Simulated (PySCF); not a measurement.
Run report: C$_{4}$H$_{6}$F$_{8}$O$_{3}$Ru, single-point calculation (part 2 of 3)

Continued. System: C$_{4}$H$_{6}$F$_{8}$O$_{3}$Ru, SMILES [OH2]->[Ru]12(<-[OH2])(<-[OH2])(<-[C](F)(F)=[C]->1(F)F)<-[C](F)(F)=[C]->2(F)F. Method: SCS-MP2/STO-6G, RHF (PySCF 2.14.0). The geometry comes from this level: GFN2-xTB.

Geometry of the input (Å):
```
Ru -0.0079  0.0804  -0.0322
O  0.1989  -1.9518  -0.9985
H  -0.5230  -2.5424  -0.7347
H  1.0250  -2.3850  -0.7353
O  -0.2124  2.1047  0.8439
H  -1.0485  2.5356  0.6162
H  0.5147  2.6968  0.6046
O  -0.0875  1.0663  -2.2199
H  -0.8221  0.6392  -2.6746
H  0.7233  0.7917  -2.6628
C  1.5213  -0.3360  1.1922
F  1.7849  -1.6612  1.3636
F  1.6184  0.3019  2.3689
C  1.9699  0.2867  -0.0214
F  2.7295  -0.4651  -0.8823
F  2.5199  1.5371  0.0573
C  -1.4432  -0.6279  1.1716
F  -1.6784  -0.0224  2.3462
F  -1.4466  -1.9791  1.3413
C  -1.9882  -0.1021  -0.0485
F  -2.7716  1.0177  0.0230
F  -2.5764  -0.9851  -0.9185
```

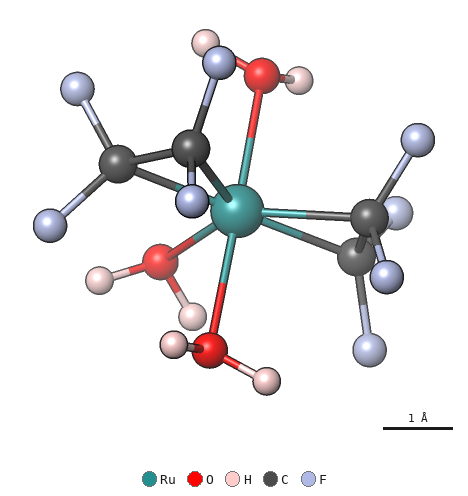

Figure 1. The structure (ball-and-stick view, seen at a tilt). Sticks mark near contacts.

What the program printed, continued:
```
******** <class 'pyscf.df.df_jk.DFRHF'> ********
method = DFRHF
initial guess = minao
damping factor = 0
level_shift factor = 0
DIIS = <class 'pyscf.scf.diis.CDIIS'>
diis_start_cycle = 1
diis_space = 8
diis_damp = 0
SCF conv_tol = 1e-09
SCF conv_tol_grad = None
SCF max_cycles = 100
direct_scf = False
Set gradient conv threshold to 3.16228e-05
Initial guess from minao.
******** <class 'pyscf.df.df.DF'> ********
auxbasis = {'F': [[0, [np.float64(2587.197259776), 1]], [0, [np.float64(1293.598629888), 1]], [0, [np.float64(646.799314944), 1]], [0, [np.float64(323.399657472), 1]], [0, [np.float64(161.699828736), 1]], [0, [np.float64(80.849914368), 1]], [0, [np.float64(40.424957184), 1]], [0, [np.float64(20.212478592), 1]], [0, [np.float64(10.106239296), 1]], [0, [np.float64(5.053119648), 1]], [0, [np.float64(2.526559824), 1]], [0, [np.float64(1.263279912), 1]], [0, [np.float64(0.631639956), 1]], [1, [np.float64(646.799314944), 1]], [1, [np.float64(323.399657472), 1]], [1, [np.float64(161.699828736), 1]], [1, [np.float64(80.849914368), 1]], [1, [np.float64(40.424957184), 1]], [1, [np.float64(20.212478592), 1]], [1, [np.float64(10.106239296), 1]], [1, [np.float64(5.053119648), 1]], [1, [np.float64(2.526559824), 1]], [1, [np.float64(1.263279912), 1]], [1, [np.float64(0.631639956), 1]], [2, [np.float64(80.849914368), 1]], [2, [np.float64(40.424957184), 1]], [2, [np.float64(20.212478592), 1]], [2, [np.float64(10.106239296), 1]], [2, [np.float64(5.053119648), 1]], [2, [np.float64(2.526559824), 1]], [2, [np.float64(1.263279912), 1]], [2, [np.float64(0.631639956), 1]]], 'C': [[0, [np.float64(1177.08025856), 1]], [0, [np.float64(588.54012928), 1]], [0, [np.float64(294.27006464), 1]], [0, [np.float64(147.13503232), 1]], [0, [np.float64(73.56751616), 1]], [0, [np.float64(36.78375808), 1]], [0, [np.float64(18.39187904), 1]], [0, [np.float64(9.19593952), 1]], [0, [np.float64(4.59796976), 1]], [0, [np.float64(2.29898488), 1]], [0, [np.float64(1.14949244), 1]], [0, [np.float64(0.57474622), 1]], [0, [np.float64(0.28737311), 1]], [1, [np.float64(294.27006464), 1]], [1, [np.float64(147.13503232), 1]], [1, [np.float64(73.56751616), 1]], [1, [np.float64(36.78375808), 1]], [1, [np.float64(18.39187904), 1]], [1, [np.float64(9.19593952), 1]], [1, [np.float64(4.59796976), 1]], [1, [np.float64(2.29898488), 1]], [1, [np.float64(1.14949244), 1]], [1, [np.float64(0.57474622), 1]], [1, [np.float64(0.28737311), 1]], [2, [np.float64(36.78375808), 1]], [2, [np.float64(18.39187904), 1]], [2, [np.float64(9.19593952), 1]], [2, [np.float64(4.59796976), 1]], [2, [np.float64(2.29898488), 1]], [2, [np.float64(1.14949244), 1]], [2, [np.float64(0.57474622), 1]], [2, [np.float64(0.28737311), 1]]], 'Ru': [[0, [np.float64(75412.94834384896), 1]], [0, [np.float64(37706.47417192448), 1]], [0, [np.float64(18853.23708596224), 1]], [0, [np.float64(9426.61854298112), 1]], [0, [np.float64(4713.30927149056), 1]], [0, [np.float64(2356.65463574528), 1]], [0, [np.float64(1178.32731787264), 1]], [0, [np.float64(589.16365893632), 1]], [0, [np.float64(294.58182946816), 1]], [0, [np.float64(147.29091473408), 1]], [0, [np.float64(73.64545736704), 1]], [0, [np.float64(36.82272868352), 1]], [0, [np.float64(18.41136434176), 1]], [0, [np.float64(9.20568217088), 1]], [0, [np.float64(4.60284108544), 1]], [0, [np.float64(2.30142054272), 1]], [0, [np.float64(1.15071027136), 1]], [0, [np.float64(0.57535513568), 1]], [0, [np.float64(0.28767756784), 1]], [0, [np.float64(0.14383878392), 1]], [1, [np.float64(18853.23708596224), 1]], [1, [np.float64(9426.61854298112), 1]], [1, [np.float64(4713.30927149056), 1]], [1, [np.float64(2356.65463574528), 1]], [1, [np.float64(1178.32731787264), 1]], [1, [np.float64(589.16365893632), 1]], [1, [np.float64(294.58182946816), 1]], [1, [np.float64(147.29091473408), 1]], [1, [np.float64(73.64545736704), 1]], [1, [np.float64(36.82272868352), 1]], [1, [np.float64(18.41136434176), 1]], [1, [np.float64(9.20568217088), 1]], [1, [np.float64(4.60284108544), 1]], [1, [np.float64(2.30142054272), 1]], [1, [np.float64(1.15071027136), 1]], [1, [np.float64(0.57535513568), 1]], [1, [np.float64(0.28767756784), 1]], [1, [np.float64(0.14383878392), 1]], [2, [np.float64(4713.30927149056), 1]], [2, [np.float64(2356.65463574528), 1]], [2, [np.float64(1178.32731787264), 1]], [2, [np.float64(589.16365893632), 1]], [2, [np.float64(294.58182946816), 1]], [2, [np.float64(147.29091473408), 1]], [2, [np.float64(73.64545736704), 1]], [2, [np.float64(36.82272868352), 1]], [2, [np.float64(18.41136434176), 1]], [2, [np.float64(9.20568217088), 1]], [2, [np.float64(4.60284108544), 1]], [2, [np.float64(2.30142054272), 1]], [2, [np.float64(1.15071027136), 1]], [2, [np.float64(0.57535513568), 1]], [2, [np.float64(0.28767756784), 1]], [2, [np.float64(0.14383878392), 1]], [3, [np.float64(1188.682344638717), 1]], [3, [np.float64(594.3411723193585), 1]], [3, [np.float64(297.17058615967926), 1]], [3, [np.float64(148.58529307983963), 1]], [3, [np.float64(74.29264653991982), 1]], [3, [np.float64(37.14632326995991), 1]], [3, [np.float64(18.573161634979954), 1]], [3, [np.float64(9.286580817489977), 1]], [3, [np.float64(4.643290408744988), 1]], [3, [np.float64(2.321645204372494), 1]], [3, [np.float64(1.160822602186247), 1]], [3, [np.float64(0.5804113010931236), 1]], [3, [np.float64(0.2902056505465618), 1]], [4, [np.float64(299.7820925952), 1]], [4, [np.float64(149.8910462976), 1]], [4, [np.float64(74.9455231488), 1]], [4, [np.float64(37.4727615744), 1]], [4, [np.float64(18.7363807872), 1]], [4, [np.float64(9.3681903936), 1]], [4, [np.float64(4.6840951968), 1]], [4, [np.float64(2.3420475984), 1]], [4, [np.float64(1.1710237992), 1]], [4, [np.float64(0.5855118996), 1]]], 'H': [[0, [np.float64(51.257563136), 1]], [0, [np.float64(25.628781568), 1]], [0, [np.float64(12.814390784), 1]], [0, [np.float64(6.407195392), 1]], [0, [np.float64(3.203597696), 1]], [0, [np.float64(1.601798848), 1]], [0, [np.float64(0.800899424), 1]], [0, [np.float64(0.400449712), 1]], [0, [np.float64(0.200224856), 1]]], 'O': [[0, [np.float64(2014.253924352), 1]], [0, [np.float64(1007.126962176), 1]], [0, [np.float64(503.563481088), 1]], [0, [np.float64(251.781740544), 1]], [0, [np.float64(125.890870272), 1]], [0, [np.float64(62.945435136), 1]], [0, [np.float64(31.472717568), 1]], [0, [np.float64(15.736358784), 1]], [0, [np.float64(7.868179392), 1]], [0, [np.float64(3.934089696), 1]], [0, [np.float64(1.967044848), 1]], [0, [np.float64(0.983522424), 1]], [0, [np.float64(0.491761212), 1]], [1, [np.float64(503.563481088), 1]], [1, [np.float64(251.781740544), 1]], [1, [np.float64(125.890870272), 1]], [1, [np.float64(62.945435136), 1]], [1, [np.float64(31.472717568), 1]], [1, [np.float64(15.736358784), 1]], [1, [np.float64(7.868179392), 1]], [1, [np.float64(3.934089696), 1]], [1, [np.float64(1.967044848), 1]], [1, [np.float64(0.983522424), 1]], [1, [np.float64(0.491761212), 1]], [2, [np.float64(62.945435136), 1]], [2, [np.float64(31.472717568), 1]], [2, [np.float64(15.736358784), 1]], [2, [np.float64(7.868179392), 1]], [2, [np.float64(3.934089696), 1]], [2, [np.float64(1.967044848), 1]], [2, [np.float64(0.983522424), 1]], [2, [np.float64(0.491761212), 1]]]}
init E= -5585.56549351168
  HOMO = -0.193576893888173  LUMO = -0.0889229652617993  gap/eV = 2.84778
cycle= 1 E= -5590.60483827563  delta_E= -5.04  |g|= 1.35  |ddm|= 6.21
  HOMO = -0.249269013645733  LUMO = 0.0334043277788525  gap/eV = 7.69193
cycle= 2 E= -5591.03202288092  delta_E= -0.427  |g|= 0.926  |ddm|= 2.79
  HOMO = -0.149380579328843  LUMO = 0.308598525185228  gap/eV = 12.46225
cycle= 3 E= -5591.30752996143  delta_E= -0.276  |g|= 0.275  |ddm|=  1.4
  HOMO = -0.203857417005919  LUMO = 0.266019590198842  gap/eV = 12.78600
cycle= 4 E= -5591.33807734138  delta_E= -0.0305  |g|= 0.0771  |ddm|= 0.505
  HOMO = -0.218078881175361  LUMO = 0.270865718525884  gap/eV = 13.30486
cycle= 5 E= -5591.34255991867  delta_E= -0.00448  |g|= 0.016  |ddm|= 0.215
  HOMO = -0.217496313620982  LUMO = 0.271121021493519  gap/eV = 13.29595
cycle= 6 E= -5591.34280407152  delta_E= -0.000244  |g|= 0.00556  |ddm|= 0.0509
  HOMO = -0.217606407626663  LUMO = 0.27147580560345  gap/eV = 13.30860
cycle= 7 E= -5591.34285254945  delta_E= -4.85e-05  |g|= 0.00257  |ddm|= 0.0232
  HOMO = -0.217569865081154  LUMO = 0.272083715871126  gap/eV = 13.32415
cycle= 8 E= -5591.34286655559  delta_E= -1.4e-05  |g|= 0.00141  |ddm|= 0.0136
  HOMO = -0.217550533052779  LUMO = 0.27203800781979  gap/eV = 13.32238
cycle= 9 E= -5591.34287124581  delta_E= -4.69e-06  |g|= 0.000922  |ddm|= 0.00769
  HOMO = -0.217559480565983  LUMO = 0.272059511974585  gap/eV = 13.32321
cycle= 10 E= -5591.34287387328  delta_E= -2.63e-06  |g|= 0.000695  |ddm|= 0.00558
  HOMO = -0.217537572749612  LUMO = 0.272080625772286  gap/eV = 13.32319
cycle= 11 E= -5591.3428763683  delta_E= -2.5e-06  |g|= 0.000372  |ddm|= 0.0081
  HOMO = -0.217558696193986  LUMO = 0.272044273340214  gap/eV = 13.32278
cycle= 12 E= -5591.34287716002  delta_E= -7.92e-07  |g|= 0.000122  |ddm|= 0.00618
  HOMO = -0.217552343282484  LUMO = 0.272055596767427  gap/eV = 13.32291
cycle= 13 E= -5591.34287720974  delta_E= -4.97e-08  |g|= 3.69e-05  |ddm|= 0.00157
  HOMO = -0.217555021140498  LUMO = 0.272052232727753  gap/eV = 13.32289
cycle= 14 E= -5591.34287721237  delta_E= -2.63e-09  |g|= 1.97e-05  |ddm|= 0.000213
  HOMO = -0.217554325600855  LUMO = 0.272052565651921  gap/eV = 13.32288
cycle= 15 E= -5591.34287721331  delta_E= -9.34e-10  |g|= 8.59e-06  |ddm|= 0.000128
  HOMO = -0.217554743969873  LUMO = 0.27205209784981  gap/eV = 13.32288
```

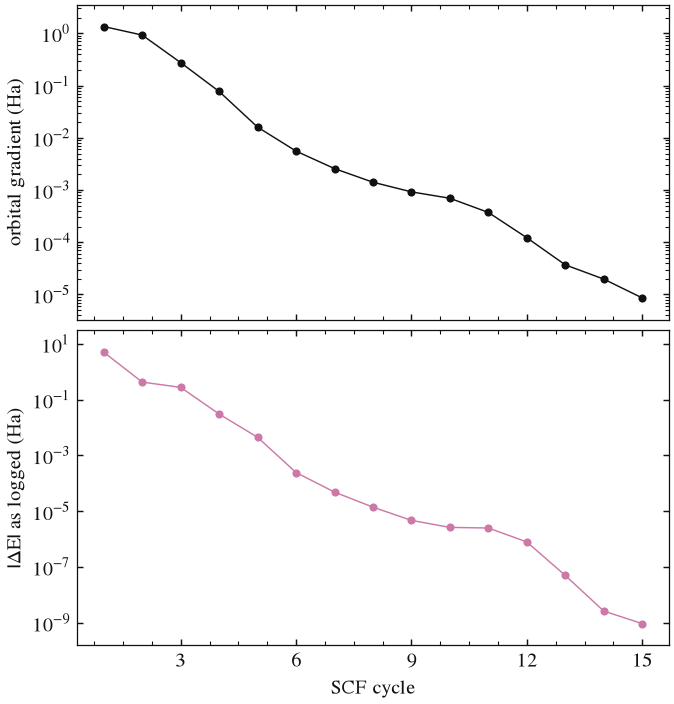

Figure 2. Convergence of the self-consistent field: orbital gradient and size of the energy change against the SCF cycle. The residual falls at every step.

```
Extra cycle  E= -5591.3428772134  delta_E= -9e-11  |g|= 5.71e-06  |ddm|= 2.35e-05
converged SCF energy = -5591.3428772134

******** <class 'pyscf.mp.dfmp2.DFRMP2'> ********
nocc = 85, nmo = 108
E(DFRMP2) = -5591.91637105308  E_corr = -0.573493839683732
E(SCS-DFRMP2) = -5591.94099793849  E_corr = -0.598120725094769
E_corr(same-spin) = -0.103929095221973
E_corr(oppo-spin) = -0.469564744461759
total energy: -5591.94099794 hartree
**** SCF Summaries ****
Total Energy =                       -5591.342877213396605
Nuclear Repulsion Energy =            2402.393717016524533
One-electron Energy =               -12554.588950151657627
Two-electron Energy =                 4560.852355921736489
Two-electron Coulomb Energy =         4821.726152732902847
DFT Exchange-Correlation Energy =     -260.873796811166358
HOMO-LUMO gap [eV] =                    13.322880770788460
**** MO energy ****
MO #1   energy= -795.530211391886  occ= 2
MO #2   energy= -111.858592946453  occ= 2
MO #3   energy= -106.097806612184  occ= 2
MO #4   energy= -106.097585119518  occ= 2
MO #5   energy= -106.09463511924   occ= 2
MO #6   energy= -26.2350122545752  occ= 2
MO #7   energy= -26.2349511125568  occ= 2
MO #8   energy= -26.2329746973693  occ= 2
MO #9   energy= -26.2328598651518  occ= 2
MO #10  energy= -26.2326475925159  occ= 2
MO #11  energy= -26.2325906196747  occ= 2
MO #12  energy= -26.230232949204   occ= 2
MO #13  energy= -26.2301273291039  occ= 2
MO #14  energy= -20.6536447721196  occ= 2
MO #15  energy= -20.6526169088548  occ= 2
MO #16  energy= -20.6524486080075  occ= 2
MO #17  energy= -19.6762473809917  occ= 2
MO #18  energy= -17.8045862521698  occ= 2
MO #19  energy= -17.8034506697048  occ= 2
MO #20  energy= -17.7929316437796  occ= 2
MO #21  energy= -11.2282464922586  occ= 2
MO #22  energy= -11.2281035926615  occ= 2
MO #23  energy= -11.21239385305    occ= 2
MO #24  energy= -11.2122518587636  occ= 2
MO #25  energy= -10.8880481573542  occ= 2
MO #26  energy= -10.8876048580809  occ= 2
MO #27  energy= -10.8831286995451  occ= 2
MO #28  energy= -10.8798001847401  occ= 2
MO #29  energy= -10.8636199154532  occ= 2
MO #30  energy= -2.96489567984606  occ= 2
MO #31  energy= -2.11662395194612  occ= 2
MO #32  energy= -2.10024931565203  occ= 2
MO #33  energy= -2.09414891529349  occ= 2
MO #34  energy= -1.52157341493583  occ= 2
MO #35  energy= -1.52003187497824  occ= 2
MO #36  energy= -1.50445153706229  occ= 2
MO #37  energy= -1.50389585447701  occ= 2
MO #38  energy= -1.45977380212331  occ= 2
MO #39  energy= -1.45925329831542  occ= 2
MO #40  energy= -1.45026059610768  occ= 2
MO #41  energy= -1.44979044108101  occ= 2
MO #42  energy= -1.38438036216686  occ= 2
MO #43  energy= -1.37758575443882  occ= 2
MO #44  energy= -1.37422928220672  occ= 2
MO #45  energy= -0.928177586277016 occ= 2
MO #46  energy= -0.908874973382602 occ= 2
MO #47  energy= -0.730749518732185 occ= 2
MO #48  energy= -0.724051947834706 occ= 2
MO #49  energy= -0.723036429362645 occ= 2
MO #50  energy= -0.693161839055684 occ= 2
MO #51  energy= -0.68919111813869  occ= 2
MO #52  energy= -0.620391200949429 occ= 2
MO #53  energy= -0.612935948150687 occ= 2
MO #54  energy= -0.612449179065804 occ= 2
MO #55  energy= -0.600936897316221 occ= 2
MO #56  energy= -0.596543696317492 occ= 2
MO #57  energy= -0.587277395844269 occ= 2
MO #58  energy= -0.58095618672697  occ= 2
MO #59  energy= -0.575516569518508 occ= 2
MO #60  energy= -0.573747411165029 occ= 2
MO #61  energy= -0.542659531907707 occ= 2
MO #62  energy= -0.534174035414349 occ= 2
MO #63  energy= -0.527831176547369 occ= 2
MO #64  energy= -0.523959448804844 occ= 2
MO #65  energy= -0.51664570513691  occ= 2
MO #66  energy= -0.511341033339232 occ= 2
MO #67  energy= -0.505980323318975 occ= 2
MO #68  energy= -0.481454105673955 occ= 2
MO #69  energy= -0.480961141215328 occ= 2
MO #70  energy= -0.465471479692948 occ= 2
MO #71  energy= -0.464320869011543 occ= 2
MO #72  energy= -0.455800340906188 occ= 2
MO #73  energy= -0.454041343374555 occ= 2
MO #74  energy= -0.433094469201007 occ= 2
MO #75  energy= -0.43112627210956  occ= 2
MO #76  energy= -0.427605153493193 occ= 2
MO #77  energy= -0.426876573390085 occ= 2
MO #78  energy= -0.416628432043274 occ= 2
MO #79  energy= -0.407869889528758 occ= 2
```

Run time: the PySCF run behind this (22 atoms in its input) needed 3.6 s of wall time on 8 threads of Arm Neoverse V1. The host was shared with other jobs, which can slow a run.
